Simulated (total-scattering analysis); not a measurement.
# Which pairs make the peaks of G(r)? The case of liquid B₂O₃

70 atoms of liquid B₂O₃ at 2250 K were simulated by ab initio molecular dynamics, DFT, PBE, plane waves, PAW, Nose-Hoover chain, no spin, fixed volume, run in the unnamed code. The density is 1.55 g/cm³, the mean pressure −2.0 GPa. All curves are averages over 0.8 ps. That is long enough for bond lengths and angles, too short for slow changes of the network. It starts from the last frame of a classical run.

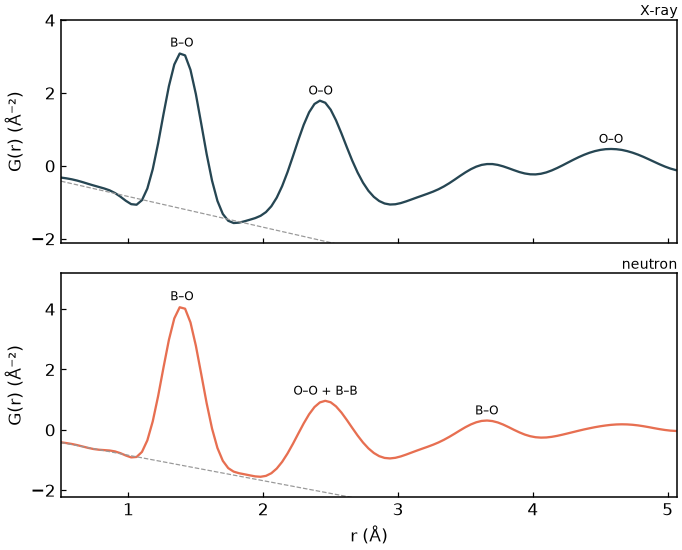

In the X-ray curve the peak at 1.39 Å comes mainly from B–O pairs, that at 2.42 Å from O–O pairs and that at 4.58 Å from O–O pairs. In the neutron curve the peak at 1.40 Å comes mainly from B–O pairs, that at 2.46 Å from O–O and B–B pairs together and that at 3.66 Å from B–O pairs. X-rays bring out O–O (50 % of their weight at Q = 0, 32 % for neutrons), neutrons B–B (19 % against 9 %). For neutrons the sample is taken to hold ¹¹B alone, not the natural mixture. At small r no two atoms meet, and G(r) follows −4πρ₀r (dashed) with ρ₀ = 0.0670 atoms per Å³. Measured curves are checked by that slope. The curves include the broadening of a measurement up to Q = 20 Å⁻¹ with a Lorch window.

Run time: 78 min on 4 threads of Arm Neoverse V1, shared host (unnamed code, dynamics of 1032 steps, PBE, B2O3, 70 atoms, k-mesh 1×1×1, cutoff 420 eV).
